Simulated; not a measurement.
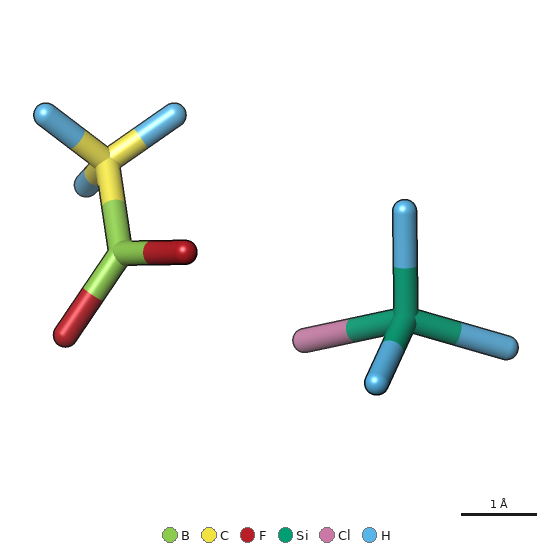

Source: calculation with the program.

The picture shows a molecular structure as a stick model.

Count the atoms of each element.

Answer. CH6BClF2Si, 12 atoms: 1 carbon, 6 hydrogen, 1 boron, 1 chlorine, 2 fluorine and 1 silicon. Judged by distances it falls into 2 fragments: CH3BF2, ClH3Si.

What is the point group of this geometry?

Answer. C1.

The PBE0-D4/def2-TZVP run behind this (12 atoms in its input) needed 2.1 min of wall time on 8 threads of Arm Neoverse V2. The host was shared, and the program was a development build.
